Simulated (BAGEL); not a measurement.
# C2H8OSi (SMILES CC[SiH2]O) at HF/cc-pVDZ (density fitting with cc-pvqz-jkfit)

What is the energy change on altering one bond length of C2H8OSi at HF/cc-pVDZ (density fitting with cc-pvqz-jkfit)? 

The calculation is run with BAGEL 1.2.2.

2 further runs of the same task are left out: 1 that didn't finish, 1 set aside as unsound or not needed.

### 1 The structure to begin with

The species is C2H8OSi (12 atoms), meant as a singlet with charge 0. As SMILES, `CC[SiH2]O`. The coordinates come from a PBE0-D4/def2-TZVP relaxation. This is one conformer, not always the lowest.

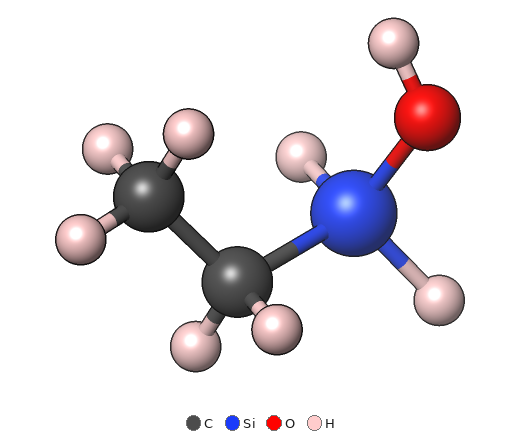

The structure, seen from a chosen angle (carbon dark grey, silicon blue, oxygen red, hydrogen pink).

### 2 The energy at HF/cc-pVDZ (density fitting with cc-pvqz-jkfit)

job.json

```json
{ "bagel" : [

{
  "title" : "molecule",
  "basis" : "cc-pvdz.json",
  "df_basis" : "cc-pvqz-jkfit",
  "angstrom" : true,
  "geometry" : [
    { "atom" : "C", "xyz" : [   -1.462000,   -0.315100,   -0.130400 ] },
    { "atom" : "C", "xyz" : [   -0.193100,   -0.595200,    0.670600 ] },
    { "atom" : "Si", "xyz" : [    1.348100,    0.138200,   -0.088600 ] },
    { "atom" : "O", "xyz" : [    1.258000,    1.782700,   -0.229600 ] },
    { "atom" : "H", "xyz" : [   -1.384700,   -0.701300,   -1.150800 ] },
    { "atom" : "H", "xyz" : [   -1.659100,    0.758300,   -0.198700 ] },
    { "atom" : "H", "xyz" : [   -2.341400,   -0.775300,    0.326800 ] },
    { "atom" : "H", "xyz" : [   -0.292100,   -0.210900,    1.691700 ] },
    { "atom" : "H", "xyz" : [   -0.031100,   -1.675800,    0.767200 ] },
    { "atom" : "H", "xyz" : [    1.555800,   -0.473500,   -1.435500 ] },
    { "atom" : "H", "xyz" : [    2.530600,   -0.124900,    0.769100 ] },
    { "atom" : "H", "xyz" : [    0.748100,    2.137600,   -0.957900 ] }
  ]
},
{ "title" : "hf" },
{ "title" : "print", "file" : "orbitals.molden", "orbitals" : true }

]}
```

The basis set cc-pVDZ is read from a file made from the Basis Set Exchange's data (not shown).

Command:

```bash
BAGEL_NUM_THREADS=1 BAGEL job.json > job.out
```

What it wrote:

```text
* using 1 threads per process

  ===============================================================
  ===============================================================

  *** Geometry ***

  { "atom" : "C", "xyz" : [     -2.762780,     -0.595453,     -0.246420 ] },
  { "atom" : "C", "xyz" : [     -0.364906,     -1.124765,      1.267250 ] },
  { "atom" : "Si", "xyz" : [      2.547540,      0.261160,     -0.167430 ] },
  { "atom" : "O", "xyz" : [      2.377275,      3.368815,     -0.433881 ] },
  { "atom" : "H", "xyz" : [     -2.616704,     -1.325265,     -2.174697 ] },
  { "atom" : "H", "xyz" : [     -3.135245,      1.432979,     -0.375489 ] },
  { "atom" : "H", "xyz" : [     -4.424605,     -1.465105,      0.617562 ] },
  { "atom" : "H", "xyz" : [     -0.551989,     -0.398543,      3.196850 ] },
  { "atom" : "H", "xyz" : [     -0.058770,     -3.166803,      1.449798 ] },
  { "atom" : "H", "xyz" : [      2.940036,     -0.894785,     -2.712702 ] },
  { "atom" : "H", "xyz" : [      4.782141,     -0.236027,      1.453388 ] },
  { "atom" : "H", "xyz" : [      1.413704,      4.039479,     -1.810169 ] },

  Number of auxiliary basis functions:      874

  Since a DF basis is specified, we compute 2- and 3-index integrals:
    o Being stored without compression. Storage requirement is 0.070 GB

  Number of basis functions:      100
  Number of electrons      :       42

    * METHOD: MOLECULE                             1.32

  *** RHF ***

  === Nuclear Repulsion ===
   176.4240781653

      * DIIS with orbital gradients will be used.

  === RHF iteration (cc-pvdz.json) ===
      0       -443.97311385          0.01590130           0.20
      1       -444.15968529          0.00934908           0.20
      2       -444.23384153          0.00154279           0.20
      3       -444.23616853          0.00051813           0.21
      4       -444.23637698          0.00009209           0.20
      5       -444.23638554          0.00001939           0.20
      6       -444.23638605          0.00000639           0.20
      7       -444.23638610          0.00000110           0.20
      8       -444.23638611          0.00000037           0.20
      9       -444.23638611          0.00000012           0.23
     10       -444.23638611          0.00000004           0.20
     11       -444.23638611          0.00000001           0.20
     12       -444.23638611          0.00000000           0.20
    * SCF iteration converged.

    * Permanent dipole moment:
           (    0.562203,     0.192794,     0.304284) a.u.

    * METHOD: HF                                   3.06

    * METHOD: PRINT                                0.02

  ===============================================================
```

Run time: 4.8 s. Hardware: 1 thread of Intel Xeon Platinum 8259CL at 2.50GHz (Skylake/Cascade Lake), shared host; peak memory 0.22 GiB.

### 3 The distorted shape

input.json

```json
{ "bagel": [

{
  "title": "molecule",
  "basis": "cc-pvdz.json",
  "df_basis": "cc-pvqz-jkfit",
  "angstrom": true,
  "geometry": [
    { "atom": "C", "xyz": [   -2.477139,   -0.091016,   -0.771212 ] },
    { "atom": "C", "xyz": [   -0.193100,   -0.595200,    0.670600 ] },
    { "atom": "Si", "xyz": [    1.348100,    0.138200,   -0.088600 ] },
    { "atom": "O", "xyz": [    1.258000,    1.782700,   -0.229600 ] },
    { "atom": "H", "xyz": [   -2.399839,   -0.477216,   -1.791612 ] },
    { "atom": "H", "xyz": [   -2.674239,    0.982384,   -0.839512 ] },
    { "atom": "H", "xyz": [   -3.356539,   -0.551216,   -0.314012 ] },
    { "atom": "H", "xyz": [   -0.292100,   -0.210900,    1.691700 ] },
    { "atom": "H", "xyz": [   -0.031100,   -1.675800,    0.767200 ] },
    { "atom": "H", "xyz": [    1.555800,   -0.473500,   -1.435500 ] },
    { "atom": "H", "xyz": [    2.530600,   -0.124900,    0.769100 ] },
    { "atom": "H", "xyz": [    0.748100,    2.137600,   -0.957900 ] }
  ]
},
{ "title": "hf" },
{ "title": "print", "file": "orbitals.molden", "orbitals": true }

]}
```

The basis set cc-pVDZ is read from a file made from the Basis Set Exchange's data (not shown).

Command:

```bash
BAGEL_NUM_THREADS=1 BAGEL input.json > input.out
```

What it wrote:

```text
* using 1 threads per process

  ===============================================================
  ===============================================================

  *** Geometry ***

  { "atom" : "C", "xyz" : [     -4.681114,     -0.171995,     -1.457379 ] },
  { "atom" : "C", "xyz" : [     -0.364906,     -1.124765,      1.267250 ] },
  { "atom" : "Si", "xyz" : [      2.547540,      0.261160,     -0.167430 ] },
  { "atom" : "O", "xyz" : [      2.377275,      3.368815,     -0.433881 ] },
  { "atom" : "H", "xyz" : [     -4.535038,     -0.901808,     -3.385656 ] },
  { "atom" : "H", "xyz" : [     -5.053579,      1.856437,     -1.586448 ] },
  { "atom" : "H", "xyz" : [     -6.342939,     -1.041647,     -0.593397 ] },
  { "atom" : "H", "xyz" : [     -0.551989,     -0.398543,      3.196850 ] },
  { "atom" : "H", "xyz" : [     -0.058770,     -3.166803,      1.449798 ] },
  { "atom" : "H", "xyz" : [      2.940036,     -0.894785,     -2.712702 ] },
  { "atom" : "H", "xyz" : [      4.782141,     -0.236027,      1.453388 ] },
  { "atom" : "H", "xyz" : [      1.413704,      4.039479,     -1.810169 ] },

  Number of auxiliary basis functions:      874

  Since a DF basis is specified, we compute 2- and 3-index integrals:
    o Being stored without compression. Storage requirement is 0.070 GB

  Number of basis functions:      100
  Number of electrons      :       42

    * METHOD: MOLECULE                             1.31

  *** RHF ***

  === Nuclear Repulsion ===
   159.4302409926

      * DIIS with orbital gradients will be used.

  === RHF iteration (cc-pvdz.json) ===
      0       -443.80976351          0.01449062           0.22
      1       -443.98552855          0.00865617           0.20
      2       -444.05433203          0.00153587           0.22
      3       -444.05703573          0.00043269           0.21
      4       -444.05722641          0.00008785           0.20
      5       -444.05723934          0.00002862           0.20
      6       -444.05724114          0.00001116           0.20
      7       -444.05724145          0.00000367           0.20
      8       -444.05724149          0.00000187           0.20
      9       -444.05724149          0.00000058           0.22
     10       -444.05724149          0.00000017           0.20
     11       -444.05724149          0.00000008           0.20
     12       -444.05724149          0.00000002           0.20
     13       -444.05724149          0.00000000           0.20
    * SCF iteration converged.

    * Permanent dipole moment:
           (    0.623972,     0.179599,     0.355605) a.u.

    * METHOD: HF                                   3.33

    * METHOD: PRINT                                0.02

  ===============================================================
```

Run time: 5.1 s. Hardware: 1 thread of Intel Xeon Platinum 8259CL at 2.50GHz (Skylake/Cascade Lake), shared host; peak memory 0.22 GiB.

### 4 Outcome

At HF/cc-pVDZ (density fitting with cc-pvqz-jkfit):

```
                                                         quantity          value
                                        first shape: total energy  -444.23639 Eh
                                       first shape: dipole moment         1.70 D
                                         first shape: HOMO energy      -11.28 eV
                                         first shape: LUMO energy        4.23 eV
                                       first shape: HOMO–LUMO gap       15.51 eV
                                    distorted shape: total energy  -444.05724 Eh
                                   distorted shape: dipole moment         1.88 D
                                     distorted shape: HOMO energy       -8.63 eV
                                     distorted shape: LUMO energy        0.97 eV
                                   distorted shape: HOMO–LUMO gap        9.60 eV
energy change with the C1–C2 bond stretched from 1.526 to 2.748 Å       4.875 eV
```

**Reading.** One bond (distorted shape) is far stretched, which a spin-restricted single reference describes badly; a broken-symmetry solution may lie lower. With the C1–C2 bond stretched from 1.526 to 2.748 Å the energy rises by 4.87 eV (470 kJ/mol). The first shape isn't relaxed at this level, so the change isn't measured from a minimum. A restricted reference can't describe the breaking bond well at this length.
